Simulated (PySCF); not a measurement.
# C7H14Ge: what the fields show

```yaml
atoms:
  - { symbol: Ge, position_ang: [2.7861, 0.0344, -0.6499] }
  - { symbol: C, position_ang: [1.4063, -0.4722, 0.6305] }
  - { symbol: C, position_ang: [0.5874, -1.7185, 0.4098] }
  - { symbol: C, position_ang: [-0.0528, -0.3756, 0.2898] }
  - { symbol: C, position_ang: [-0.4960, 0.1617, -1.0649] }
  - { symbol: C, position_ang: [-1.9189, 0.6693, -0.8347] }
  - { symbol: C, position_ang: [-1.8825, 1.1652, 0.6085] }
  - { symbol: C, position_ang: [-1.0695, 0.0881, 1.3267] }
  - { symbol: H, position_ang: [4.1421, -0.3702, -0.1656] }
  - { symbol: H, position_ang: [2.5637, -0.6149, -1.9771] }
  - { symbol: H, position_ang: [2.8348, 1.5146, -0.8714] }
  - { symbol: H, position_ang: [1.6620, -0.2669, 1.6655] }
  - { symbol: H, position_ang: [0.3465, -2.3331, 1.2662] }
  - { symbol: H, position_ang: [0.7570, -2.2832, -0.4973] }
  - { symbol: H, position_ang: [-0.4466, -0.6006, -1.8432] }
  - { symbol: H, position_ang: [0.1513, 0.9934, -1.3627] }
  - { symbol: H, position_ang: [-2.6285, -0.1553, -0.9223] }
  - { symbol: H, position_ang: [-2.2056, 1.4474, -1.5408] }
  - { symbol: H, position_ang: [-1.3578, 2.1210, 0.6557] }
  - { symbol: H, position_ang: [-2.8757, 1.2949, 1.0363] }
  - { symbol: H, position_ang: [-1.7200, -0.7444, 1.6071] }
  - { symbol: H, position_ang: [-0.5939, 0.4643, 2.2328] }
```

Geometry: GFN2-xTB.

The calculation used PBE0/pcSseg-1, SCF density, gas phase, non-relativistic (PySCF).

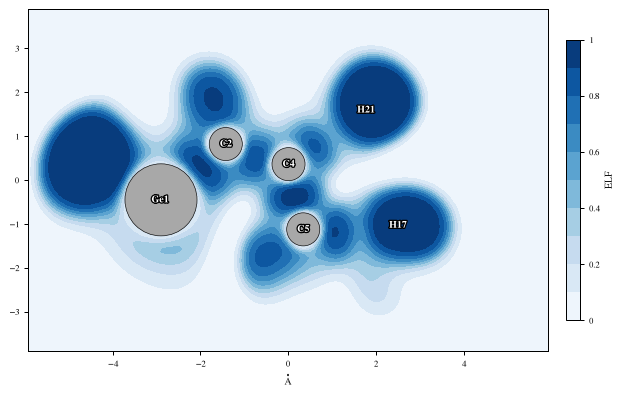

Figure 1. Electron localisation function on the plane of atoms C2, C4 and C5. Grey discs cover the atomic cores.

Question: Describe what can be read from this map.

Answer:
- The plane passes through Ge, C and H nuclei.
- C–C (1.50 Å): the ELF peaks at about 0.85 between the atoms; a shared electron pair.
- C–Ge (1.95 Å): the ELF peaks at about 0.95 in the valence shell of C, 0.7 Å from its nucleus, and is about 0.70 at the midpoint.

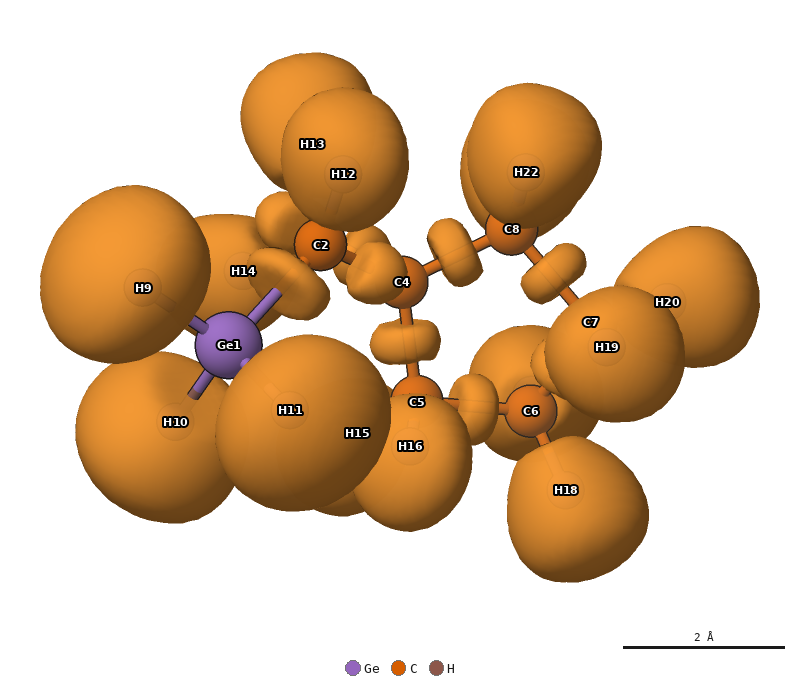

Figure 2. Isosurface of the ELF at 0.8 (orange), seen at a tilt. Core shells and regions of very low density are left out.

Question: Identify the bonds, lone pairs and shells in this picture.

Answer: The surface consists of eight regions between bonded C–C atoms (shared pairs), 14 regions around hydrogen nuclei and one lobe of the valence shell of C pointing towards Ge (polar bonds). Along the contacts the grid gives the following. C–C (1.49 Å): the ELF peaks at about 0.90 between the atoms; a shared electron pair.

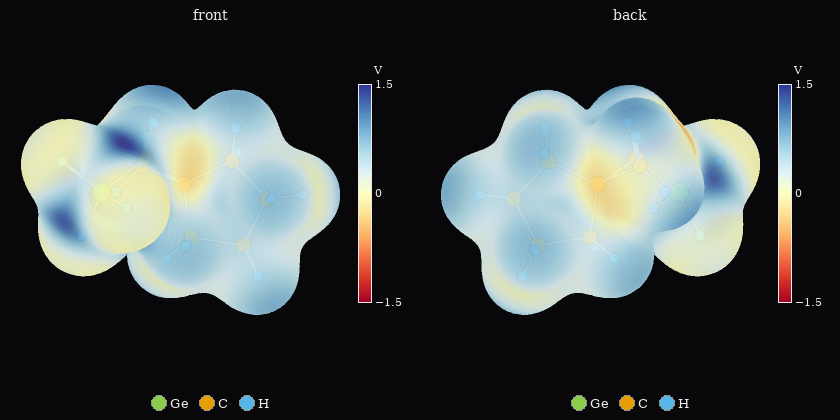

Figure 3. The electrostatic potential painted on the density surface at 0.004 e/bohr³, seen from the front and from behind; the colour scale runs from red (negative) to blue (positive).

Question: Which sites attract a positive test charge, and which a negative one?

Answer: A positive charge is drawn to the negative regions and a negative charge to the positive ones. The most negative region (about −0.4 V) lies over C2 and C3, the most positive (about +1.4 V) over Ge1.

Question: What dipole moment does the calculation give?

Answer: Its dipole moment is 1.02 D.

The PBE0/pcSseg-1 NMR shielding run behind this (22 atoms in its input) needed 62 s of wall time on one thread of Arm Neoverse V1, with a peak memory of 1.1 GiB. The host was shared with other jobs, which can slow a run.
